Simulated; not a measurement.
## N on W(100): change of the work function

How does N on the hollow site change the work function of W(100) as the layer fills?

Program: an electronic-structure code. Level of theory: plane-wave DFT, PBE, built-in PAW. Results are calculated unless marked as measured.

## 1. The starting structure

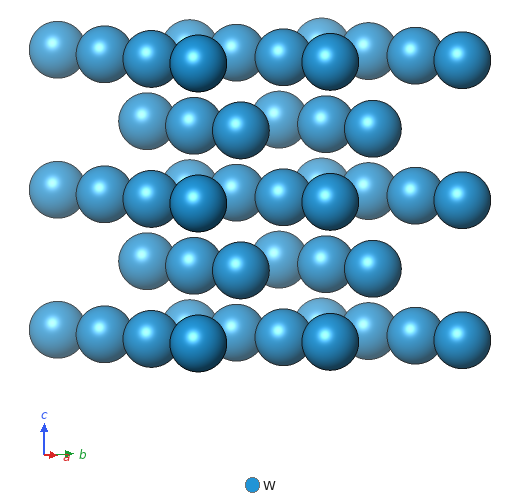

The cell as given, from the side, with the c axis up (tungsten blue). 3×2×1 cells are drawn. Some periodic images of atoms are drawn too.

The cell holds 5 atoms: 5 W. Its edges and angles: a = 3.160 Å, b = 3.160 Å, c = 24.320 Å, α = 90.0°, β = 90.0°, γ = 90.0°. Vacuum lies along c.

## 2. The clean slab

The bare slab comes first, as the zero from which every change is counted. The two lowest layers are held at bulk places and the upper ones relax. The dipole correction removes the false field that a one-sided slab makes across the periodic vacuum, so each face gets a flat vacuum level of its own.

input.yaml reads:

```yaml
crystal:
  lattice:
    - [3.16, 0.0, 0.0]
    - [0.0, 3.16, 0.0]
    - [0.0, 0.0, 24.32]
  atoms:
    - { symbol: W, position: [0.0, 0.0, 0.3700657895] }
    - { symbol: W, position: [0.5, 0.5, 0.4350328947] }
    - { symbol: W, position: [0.0, 0.0, 0.5] }
    - { symbol: W, position: [0.5, 0.5, 0.5649671053] }
    - { symbol: W, position: [0.0, 0.0, 0.6299342105] }
kpoints:
  mp_grid: { grid: [12, 12, 1] }
hamiltonian:
  xc: pbe
scf:
  occupations: { method: fermi_dirac, width: 0.1 }
  convergence: { dr2_threshold: 1.0e-08 }
efield:
  axis: 3
  dipole_correction: true
  ramp_position: 0.97
  ramp_width: 0.06
relax:
  f_tol: 0.02
  max_steps: 60
  constraints: [{ sites: [0, 1] }]
output:
  write_potential: true
  write_density: true
  volumetric_format: npy
```

Command:

```bash
$ dft run input.yaml --threads 4 --pin off --max-ram 6144MiB --backend cpu --events-out ev --progress --plain --runs-dir out
```

Numbers of over 12 decimals in the logs are rounded to 6 here.

The program printed:

```text
Engine: dft, x86_64-unknown-linux-gnu
Pseudopotentials: kind: paw
Pseudopotential: W, paw, valence charge 14, recommended cutoff 420 eV (normal), W.paw
Functional definition: PBE
  parameter kappa = 0.804
  parameter beta = 0.066725
  exchange = pbe_x(kappa = kappa, mu = beta*pi^2/3)
  correlation = pbe_c(beta = beta)
Crystal: 5 atoms, lattice volume = 242.850 Å³
Basis set: ecut = 420 eV, 4785 PW (Γ), exchange–correlation on 48×48×360 points (8 copies of the dense FFT grid, shifted against one another)
Bands: 42, of which v1, the nominal top of the filled ones, is band 35 counted from 1 (34 counted from 0)
Symmetry: 8 space group operations
k-points: 28 of 144
Non-local potential: W, projectors of the file, l = 0: 3, l = 1: 2, l = 2: 2, l = 3: 1
PAW form: soft (Blöchl's): semilocal exchange-correlation on the pseudo side does not see the compensation charge
PAW one-centre angular grid: W, 590 points (default); XC on 64 Gauss nodes
Initial density: superposition of atomic densities (neutral atoms: chi_scale 0, normalization atom), corrected by the library's trained network
Initial wavefunctions: pseudopotential atomic-orbital guess
Functional: x = pbe(κ = 0.804, μ = 0.219515), c = pbe(β = 0.066725)
SCF iter   1: F=—  HF=-51918.951096 eV  |F-HF|=—  |Δ(HF+E_count)|=         —  Δρ=5.95e-3  dr2=2.55e-1  ethr=1.77e-3  p=0.000 e·Å  D=1.75e-13 V/Å  ΔV_dip=-0.00 eV  dr2_dipole=1.36e-7  V_vac-E_F(+/−)=4.35/4.35 eV  ⟨swp⟩=8.6  Hψ=5700  notcnv=0
efield: sawtooth ramp at fractional position 0.9700 (set: `efield.ramp_position`, or a place that a band, a saddle search or an elastic batch's reference lends), width 0.0600; the density the first Hamiltonian is built on has a dipole p = 0.000 e·Å; the dipole correction subtracts the counter field D = 1.75e-13 V/Å, which shifts the + side's vacuum level by -0.00 eV against the − side's; the planar-averaged density in the ramp window peaks in size at 1.3e-5 e/Å³
preconditioner: auto → LDOS  [metal: Δε(μ)=0.012 eV  Ē_g=4.218 eV  σ=0.100 eV  W_gap=0.03  n_scr=44 (ndim 8)  ℏωp=13.1 eV  f_vac=0.578  D(μ)=6.08/eV (n_scr^D=36)  β→1.0]
SCF iter   2: F=—  HF=-51918.934205 eV  |F-HF|=—  |Δ(HF+E_count)|=   1.69e-2  Δρ=4.40e-3  dr2=1.09e-1  ethr=3.64e-4  p=0.000 e·Å  D=4.17e-6 V/Å  ΔV_dip=-0.00 eV  dr2_dipole=3.08e-7  V_vac-E_F(+/−)=4.26/4.26 eV  ⟨swp⟩=2.3  Hψ=2028  notcnv=0
SCF iter   3: F=—  HF=-51918.923000 eV  |F-HF|=—  |Δ(HF+E_count)|=   1.12e-2  Δρ=1.09e-3  dr2=7.42e-3  ethr=1.56e-4  p=0.000 e·Å  D=2.29e-6 V/Å  ΔV_dip=-0.00 eV  dr2_dipole=1.80e-8  V_vac-E_F(+/−)=4.26/4.26 eV  ⟨swp⟩=2.0  Hψ=1782  notcnv=0
SCF iter   4: F=—  HF=-51918.923163 eV  |F-HF|=—  |Δ(HF+E_count)|=   1.63e-4  Δρ=3.17e-4  dr2=3.30e-4  ethr=1.06e-5  p=0.000 e·Å  D=1.72e-6 V/Å  ΔV_dip=-0.00 eV  dr2_dipole=1.10e-9  V_vac-E_F(+/−)=4.24/4.24 eV  ⟨swp⟩=2.3  Hψ=1596  notcnv=0
SCF iter   5: F=—  HF=-51918.923250 eV  |F-HF|=—  |Δ(HF+E_count)|=   8.72e-5  Δρ=1.24e-4  dr2=3.15e-5  ethr=4.72e-7  p=0.000 e·Å  D=1.00e-6 V/Å  ΔV_dip=-0.00 eV  dr2_dipole=1.10e-10  V_vac-E_F(+/−)=4.23/4.23 eV  ⟨swp⟩=3.1  Hψ=2006  notcnv=0
SCF iter   6: F=—  HF=-51918.923288 eV  |F-HF|=—  |Δ(HF+E_count)|=   3.79e-5  Δρ=4.16e-5  dr2=4.77e-6  ethr=4.50e-8  p=0.000 e·Å  D=2.04e-7 V/Å  ΔV_dip=-0.00 eV  dr2_dipole=2.62e-12  V_vac-E_F(+/−)=4.23/4.23 eV  ⟨swp⟩=2.6  Hψ=2048  notcnv=0
SCF iter   7: F=—  HF=-51918.923579 eV  |F-HF|=—  |Δ(HF+E_count)|=   2.92e-4  Δρ=1.09e-5  dr2=2.41e-7  ethr=6.81e-9  p=0.000 e·Å  D=5.52e-8 V/Å  ΔV_dip=-0.00 eV  dr2_dipole=5.97e-12  V_vac-E_F(+/−)=4.23/4.23 eV  ⟨swp⟩=3.0  Hψ=2272  notcnv=0
SCF iter   8: F=—  HF=-51918.923580 eV  |F-HF|=—  |Δ(HF+E_count)|=   8.24e-7  Δρ=2.94e-6  dr2=3.53e-8  ethr=3.45e-10  p=0.000 e·Å  D=1.23e-9 V/Å  ΔV_dip=-0.00 eV  dr2_dipole=2.46e-13  V_vac-E_F(+/−)=4.23/4.23 eV  ⟨swp⟩=3.1  Hψ=2338  notcnv=0
SCF iter   9: F=-51918.923580 eV  HF=-51918.923580 eV  |F-HF|=8.21e-9  |Δ(HF+E_count)|=   5.96e-8  Δρ=8.66e-7  dr2=5.36e-9  ethr=1.43e-11  p=-0.000 e·Å  D=-1.94e-8 V/Å  ΔV_dip=0.00 eV  dr2_dipole=1.36e-12  V_vac-E_F(+/−)=4.23/4.23 eV  ⟨swp⟩=11.4  Hψ=9033  notcnv=0
SCF 1 converged in 9 iterations: F = -51918.923580 eV  dr2 = 5.36e-9
  greatest PAW one-centre occupation: 1.000 electrons in one spin orbital (limit 2), on the W atom at site 0 (counted from 0), in its partial waves of l = 0
relax step   1: F+E_penalty+E_count = -51918.92358024 eV  Δ(F+E_penalty+E_count) = +0.000e0 eV  max|allowed force component| = 1.592e0 eV/Å  Δτ_max = 0.0000 Å  (9 SCF iters, accepted)
Initial density: handed on by an earlier stage of this run
Initial wavefunctions: those handed on with the density
SCF iter   1: F=—  HF=-51918.860676 eV  |F-HF|=—  |Δ(HF+E_count)|=         —  Δρ=1.54e-2  dr2=6.16e0  ethr=3.10e-3  p=-0.000 e·Å  D=-1.58e-7 V/Å  ΔV_dip=0.00 eV  dr2_dipole=1.87e0  V_vac-E_F(+/−)=4.30/4.30 eV  ⟨swp⟩=6.5  Hψ=3751  notcnv=0
efield: sawtooth ramp at fractional position 0.9700 (set: `efield.ramp_position`, or a place that a band, a saddle search or an elastic batch's reference lends), width 0.0600; the density the first Hamiltonian is built on has a dipole p = -0.000 e·Å; the dipole correction subtracts the counter field D = -1.58e-7 V/Å, which shifts the + side's vacuum level by +0.00 eV against the − side's; the planar-averaged density in the ramp window peaks in size at 1.5e-6 e/Å³
preconditioner: auto → LDOS  [metal: Δε(μ)=0.006 eV  Ē_g=4.379 eV  σ=0.100 eV  W_gap=0.01  n_scr=44 (ndim 8)  ℏωp=13.1 eV  f_vac=0.587  D(μ)=5.24/eV (n_scr^D=14)  β→1.0]
SCF iter   2: F=—  HF=-51918.713987 eV  |F-HF|=—  |Δ(HF+E_count)|=   1.47e-1  Δρ=5.16e-3  dr2=4.47e-1  ethr=3.10e-3  p=0.010 e·Å  D=7.11e-3 V/Å  ΔV_dip=-0.17 eV  dr2_dipole=4.53e-2  V_vac-E_F(+/−)=4.02/4.20 eV  ⟨swp⟩=2.5  Hψ=1825  notcnv=0
SCF iter   3: F=—  HF=-51918.691291 eV  |F-HF|=—  |Δ(HF+E_count)|=   2.27e-2  Δρ=2.17e-3  dr2=7.74e-2  ethr=6.38e-4  p=0.001 e·Å  D=9.34e-4 V/Å  ΔV_dip=-0.02 eV  dr2_dipole=4.37e-3  V_vac-E_F(+/−)=4.21/4.23 eV  ⟨swp⟩=2.5  Hψ=1825  notcnv=0
SCF iter   4: F=—  HF=-51918.684661 eV  |F-HF|=—  |Δ(HF+E_count)|=   6.63e-3  Δρ=4.62e-4  dr2=2.96e-3  ethr=1.11e-4  p=0.004 e·Å  D=2.87e-3 V/Å  ΔV_dip=-0.07 eV  dr2_dipole=7.96e-4  V_vac-E_F(+/−)=4.16/4.23 eV  ⟨swp⟩=2.2  Hψ=1741  notcnv=0
SCF iter   5: F=—  HF=-51918.684364 eV  |F-HF|=—  |Δ(HF+E_count)|=   2.97e-4  Δρ=1.49e-4  dr2=1.60e-4  ethr=4.23e-6  p=0.004 e·Å  D=3.15e-3 V/Å  ΔV_dip=-0.08 eV  dr2_dipole=3.00e-6  V_vac-E_F(+/−)=4.15/4.23 eV  ⟨swp⟩=2.4  Hψ=1933  notcnv=0
[...]
SCF iter   5: F=—  HF=-51919.034444 eV  |F-HF|=—  |Δ(HF+E_count)|=   9.55e-5  Δρ=1.12e-4  dr2=5.69e-5  ethr=4.38e-7  p=0.007 e·Å  D=5.15e-3 V/Å  ΔV_dip=-0.13 eV  dr2_dipole=1.35e-6  V_vac-E_F(+/−)=4.13/4.25 eV  ⟨swp⟩=3.0  Hψ=2336  notcnv=0
SCF iter   6: F=—  HF=-51919.034436 eV  |F-HF|=—  |Δ(HF+E_count)|=   8.51e-6  Δρ=3.86e-5  dr2=9.60e-6  ethr=8.13e-8  p=0.007 e·Å  D=5.01e-3 V/Å  ΔV_dip=-0.12 eV  dr2_dipole=2.38e-6  V_vac-E_F(+/−)=4.13/4.25 eV  ⟨swp⟩=2.0  Hψ=1754  notcnv=0
SCF iter   7: F=—  HF=-51919.034732 eV  |F-HF|=—  |Δ(HF+E_count)|=   2.97e-4  Δρ=1.68e-5  dr2=1.14e-6  ethr=1.37e-8  p=0.006 e·Å  D=4.83e-3 V/Å  ΔV_dip=-0.12 eV  dr2_dipole=2.79e-7  V_vac-E_F(+/−)=4.13/4.25 eV  ⟨swp⟩=2.3  Hψ=1674  notcnv=0
SCF iter   8: F=—  HF=-51919.034732 eV  |F-HF|=—  |Δ(HF+E_count)|=   3.20e-7  Δρ=6.21e-6  dr2=1.03e-7  ethr=1.62e-9  p=0.006 e·Å  D=4.79e-3 V/Å  ΔV_dip=-0.12 eV  dr2_dipole=1.64e-10  V_vac-E_F(+/−)=4.13/4.25 eV  ⟨swp⟩=2.5  Hψ=1992  notcnv=0
SCF iter   9: F=—  HF=-51919.034733 eV  |F-HF|=—  |Δ(HF+E_count)|=   1.32e-7  Δρ=2.56e-6  dr2=3.69e-8  ethr=1.43e-11  p=0.006 e·Å  D=4.77e-3 V/Å  ΔV_dip=-0.12 eV  dr2_dipole=6.28e-10  V_vac-E_F(+/−)=4.13/4.25 eV  ⟨swp⟩=12.2  Hψ=9834  notcnv=0
SCF iter  10: F=-51919.034733 eV  HF=-51919.034733 eV  |F-HF|=8.20e-9  |Δ(HF+E_count)|=   8.29e-9  Δρ=7.82e-7  dr2=2.92e-9  ethr=1.43e-11  p=0.006 e·Å  D=4.77e-3 V/Å  ΔV_dip=-0.12 eV  dr2_dipole=2.49e-11  V_vac-E_F(+/−)=4.13/4.25 eV  ⟨swp⟩=9.2  Hψ=8754  notcnv=0
SCF 3 converged in 10 iterations: F = -51919.034733 eV  dr2 = 2.92e-9
relax step   3: F+E_penalty+E_count = -51919.03473260 eV  Δ(F+E_penalty+E_count) = -1.112e-1 eV  max|allowed force component| = 2.016e-1 eV/Å  Δτ_max = 0.0990 Å  (10 SCF iters, accepted)
SCF iter   1: F=—  HF=-51919.036585 eV  |F-HF|=—  |Δ(HF+E_count)|=         —  Δρ=7.31e-4  dr2=7.74e-3  ethr=3.62e-4  p=0.006 e·Å  D=4.77e-3 V/Å  ΔV_dip=-0.12 eV  dr2_dipole=1.41e-3  V_vac-E_F(+/−)=4.13/4.25 eV  ⟨swp⟩=1.9  Hψ=1723  notcnv=0
efield: sawtooth ramp at fractional position 0.9700 (set: `efield.ramp_position`, or a place that a band, a saddle search or an elastic batch's reference lends), width 0.0600; the density the first Hamiltonian is built on has a dipole p = 0.006 e·Å; the dipole correction subtracts the counter field D = 4.77e-3 V/Å, which shifts the + side's vacuum level by -0.12 eV against the − side's; the planar-averaged density in the ramp window peaks in size at 2.1e-6 e/Å³
preconditioner: auto → LDOS  [metal: Δε(μ)=0.017 eV  Ē_g=4.256 eV  σ=0.100 eV  W_gap=0.04  n_scr=44 (ndim 8)  ℏωp=13.1 eV  f_vac=0.581  D(μ)=6.09/eV (n_scr^D=36)  β→1.0]
SCF iter   2: F=—  HF=-51919.036460 eV  |F-HF|=—  |Δ(HF+E_count)|=   1.25e-4  Δρ=4.41e-4  dr2=2.28e-3  ethr=1.11e-5  p=0.006 e·Å  D=4.44e-3 V/Å  ΔV_dip=-0.11 eV  dr2_dipole=2.62e-5  V_vac-E_F(+/−)=4.14/4.25 eV  ⟨swp⟩=2.0  Hψ=1771  notcnv=0
SCF iter   3: F=—  HF=-51919.036277 eV  |F-HF|=—  |Δ(HF+E_count)|=   1.83e-4  Δρ=1.27e-4  dr2=1.73e-4  ethr=3.26e-6  p=0.006 e·Å  D=4.65e-3 V/Å  ΔV_dip=-0.11 eV  dr2_dipole=2.40e-8  V_vac-E_F(+/−)=4.14/4.25 eV  ⟨swp⟩=2.1  Hψ=1634  notcnv=0
SCF iter   4: F=—  HF=-51919.036254 eV  |F-HF|=—  |Δ(HF+E_count)|=   2.39e-5  Δρ=2.81e-5  dr2=2.75e-6  ethr=2.47e-7  p=0.006 e·Å  D=4.59e-3 V/Å  ΔV_dip=-0.11 eV  dr2_dipole=2.07e-8  V_vac-E_F(+/−)=4.14/4.25 eV  ⟨swp⟩=3.1  Hψ=1951  notcnv=0
SCF iter   5: F=—  HF=-51919.036537 eV  |F-HF|=—  |Δ(HF+E_count)|=   2.84e-4  Δρ=1.20e-5  dr2=5.50e-7  ethr=3.93e-9  p=0.006 e·Å  D=4.56e-3 V/Å  ΔV_dip=-0.11 eV  dr2_dipole=7.34e-9  V_vac-E_F(+/−)=4.14/4.25 eV  ⟨swp⟩=2.9  Hψ=2275  notcnv=0
SCF iter   6: F=—  HF=-51919.036538 eV  |F-HF|=—  |Δ(HF+E_count)|=   4.48e-7  Δρ=5.05e-6  dr2=1.34e-7  ethr=7.86e-10  p=0.006 e·Å  D=4.56e-3 V/Å  ΔV_dip=-0.11 eV  dr2_dipole=2.26e-9  V_vac-E_F(+/−)=4.14/4.25 eV  ⟨swp⟩=2.3  Hψ=1807  notcnv=0
SCF iter   7: F=—  HF=-51919.036538 eV  |F-HF|=—  |Δ(HF+E_count)|=   1.56e-7  Δρ=1.70e-6  dr2=1.87e-8  ethr=1.91e-10  p=0.006 e·Å  D=4.56e-3 V/Å  ΔV_dip=-0.11 eV  dr2_dipole=2.65e-10  V_vac-E_F(+/−)=4.14/4.25 eV  ⟨swp⟩=2.4  Hψ=1681  notcnv=0
SCF iter   8: F=-51919.036538 eV  HF=-51919.036538 eV  |F-HF|=8.22e-10  |Δ(HF+E_count)|=   2.06e-8  Δρ=2.86e-7  dr2=4.82e-10  ethr=1.43e-11  p=0.006 e·Å  D=4.56e-3 V/Å  ΔV_dip=-0.11 eV  dr2_dipole=4.91e-11  V_vac-E_F(+/−)=4.14/4.25 eV  ⟨swp⟩=11.2  Hψ=8810  notcnv=0
SCF 4 converged in 8 iterations: F = -51919.036538 eV  dr2 = 4.82e-10
relax step   4: F+E_penalty+E_count = -51919.03653794 eV  Δ(F+E_penalty+E_count) = -1.805e-3 eV  max|allowed force component| = 1.013e-2 eV/Å  Δτ_max = 0.0132 Å  (8 SCF iters, accepted)
NSCF: frozen V_eff on 28 k-points
the band table was solved once a step of the walk had ended and its energy, with any forces and stress, was formed, with the checks that follow a solve (5699 applications of the Hamiltonian). They found nothing against the state; the energy, forces and stress were not computed again (output.eigenvalues in the input reference)
WARN: The output density's exchange-correlation potential varies sharply where the density is thin. Do not read a vacuum level from v_tot or v_xc, or from such a field of the output density. On a cell that repeats whose density bears no net charge and no dipole along the vacuum's axis use v_es (v_loc + v_h of the components); under efield.dipole_correction with no amplitude use v_es + v_field, which holds any externa [...]
SCF converged after 8 iterations
Free energy (F): -51919.036538 eV
Harris-Foulkes:  -51919.036538 eV  (|F-HF|=8.22e-10)
Internal energy: -51918.841452 eV  (E = F + TS)
E sigma→0 (E₀):  -51918.938995 eV
Entropy (-TS):   -0.195086 eV (-39.017 meV/atom)
Fermi energy:    4.625999 eV
Dipole field:    D = 0.004553 V/Å  (p = 0.006111 e·Å, saw-weighted, corrected)
Work function:   Φ+ = 4.1402 eV   Φ− = 4.2509 eV
Levels:          The Fermi level and band energies are counted from a zero that moves with the ramp; work functions are not
--- Per-component energies (eV) ---
  E_band       = -1645.874116
  E_kinetic    = 2239.392052
  E_local      = -86026.431522  (includes V_loc(G=0)·N_el)
  E_nonlocal   = 8.030762
  E_hartree    = 41971.393688
  E_xc         = -1327.462600
  E_vxc        = -1184.410985  (∫ρ·V_xc dr)
  E_paw        = -42812.968297  (= ΣΔE_a)
  E_vpaw       = -625.239658  (= ΣTr[D̂ρ^β])
  E_aug_tail   = -0.000292  (compensation charges beyond the density's cutoff)
  E_efield     = 0.000014  (sawtooth field / dipole correction)
  E_vefield    = 0.001484  (∫n·V_field dr)
  E_ewald      = 34029.204743
  E_smearing   = -0.195086  (= −TS)
  E_closure    = -0.000000  (closes the sum)
  Σ components = -51919.036538   (vs F -51919.036538, Δ=0.00e0)
--- Forces (eV/Å), atoms counted from 1 ---
  atom   1  W      0.00000000    -0.00000000     1.17619821
  atom   2  W     -0.00000000     0.00000000    -1.16365804
  atom   3  W      0.00000000     0.00000000     0.00643864
  atom   4  W     -0.00000000    -0.00000000    -0.00883332
  atom   5  W     -0.00000000     0.00000000    -0.01013388
  max |Σ_I F_I| component: 1.16e-5 eV/Å
--- Band table (eV; the first three rows and the last of 28) ---
  k-point 0: bands = [... 31 lower, 3.9668, 3.9668, 4.2629, 4.3964, 4.5526, 4.7209, 4.7256, 4.7256, ... 3 higher]
  k-point 1: bands = [... 31 lower, 3.9951, 4.0760, 4.0848, 4.3099, 4.4402, 4.6657, 5.2346, 5.2855, ... 3 higher]
  k-point 2: bands = [... 31 lower, 3.8308, 3.8974, 3.9275, 4.0569, 4.7980, 5.0730, 5.4757, 5.6383, ... 3 higher]
  k-point 27: bands = [... 31 lower, 3.6812, 3.6812, 6.3929, 6.3929, 6.4506, 6.5904, 7.0051, 7.0051, ... 3 higher]
--- Relaxed structure (4 steps of the walk, 3 accepted, 0 SCFs on fresh bases) ---
  F+E_penalty+E_count = -51919.03653794 eV   max|allowed force component| = 1.013e-2 eV/Å
  atoms:
    - { symbol: W, position: [0.0, 0.0, 0.3700657895] }
    - { symbol: W, position: [0.500000, 0.500000, 0.435033] }
    - { symbol: W, position: [0, 0, 0.499966] }
    - { symbol: W, position: [0.500000, 0.500000, 0.567590] }
    - { symbol: W, position: [-5.27492653812538e-18, 0, 0.626407] }
```

Run time: 23 s. Hardware: 4 threads of Intel Xeon Platinum 8259CL at 2.50GHz (Skylake/Cascade Lake), shared host; peak memory 0.7 GiB; 87 s of CPU time.

The steps of the relaxation:

```csv
step,energy less that of the first step (eV),largest force component (eV/Å)
1,0.0000,1.5923
2,0.2389,2.9711
3,-0.1112,0.2016
4,-0.1130,0.0101
```

Relaxation step 2 was tried and not accepted.

The run keeps the 8 symmetry operations that it works with, so distortions that break them were not tested.

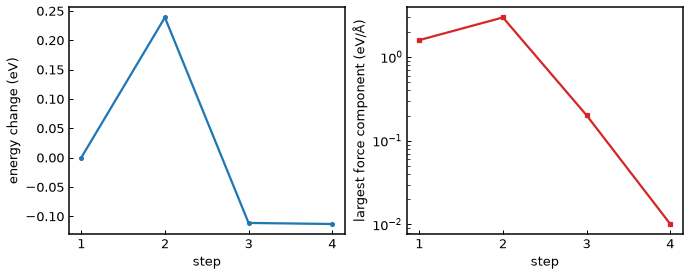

Energy and largest force along the relaxation.

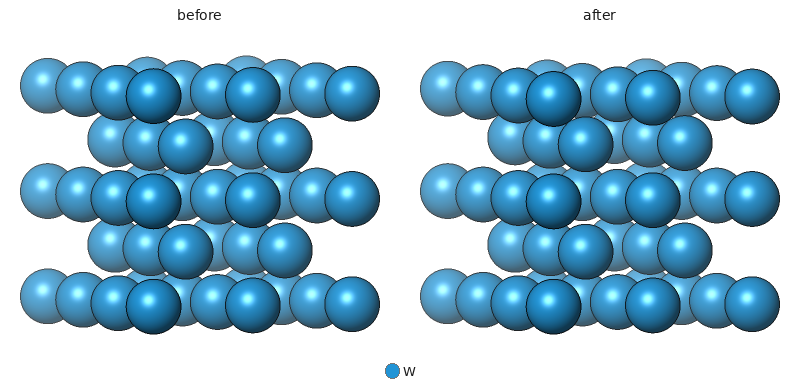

Before and after, at one scale.

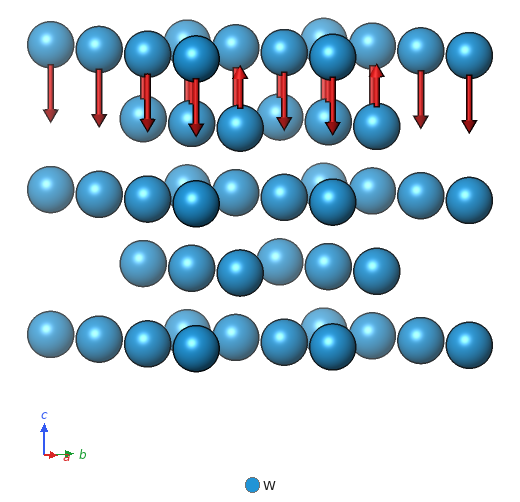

Displacements in the relaxation, exaggerated; the longest in the cell stands for 0.09 Å. 3×2×1 cells are drawn. Some periodic images of atoms are drawn too.

The atoms that moved most (Å):

```csv
atom,dx,dy,dz,length
W5,0.000,0.000,-0.086,0.086
W4,0.000,0.000,0.064,0.064
```

Final coordinates:

```xyz
5
Lattice="3.1600 0.0000 0.0000 0.0000 3.1600 0.0000 0.0000 0.0000 24.3200" Properties=species:S:1:pos:R:3
W     0.0000    0.0000    9.0000
W     1.5800    1.5800   10.5800
W     0.0000    0.0000   12.1592
W     1.5800    1.5800   13.8038
W     0.0000    0.0000   15.2342
```

Numbers from this step:

| Property | Result |
| --- | --- |
| energy at zero smearing | -51918.9390 eV |
| work function, upper face | 4.140 eV |
| work function, lower face | 4.251 eV |
| dipole along the normal | 0.006111 e·Å |
| step between the vacuum levels | -0.1107 eV |

Running mean over 1.58 Å of the planar mean; the ramp of the sawtooth is left out. Table of electron's electrostatic potential energy less the Fermi level by z:

```csv
z (Å),electron's electrostatic potential energy less the Fermi level (eV)
3,4.25
4,4.25
5,4.24
6,4.16
7,3.41
8,-2.58
9,-11.3
10,-12.4
11,-12.6
12,-12.6
13,-12.0
14,-13.4
15,-13.0
16,-5.21
17,2.77
18,3.99
19,4.12
20,4.14
21,4.14
```

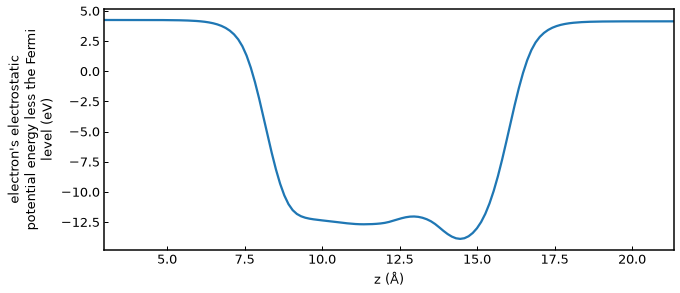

Electron's electrostatic potential energy less the Fermi level against z.

The relaxation took 4 steps and lowered the energy by 0.11 eV; the largest force on the free atoms ends at 0.010 eV/Å.

The work function of the upper face is 4.14 eV.

(Continued in part 2 of 3.)

[Logs are printed without paths, hosts, clocks, repeated set-up lines and the standing remarks that a program may print on its own settings, such as how far it seeks lower states.]

[Hosts, paths, dates, database ids (printed as entryN), source tags and the programs' standing remarks are cut or masked in the printed files.]

[Maps of the electrostatic potential energy from the program leave out the sawtooth potential of an applied field or a dipole correction, so their vacuum need not be flat; planar profiles and work functions include it.]
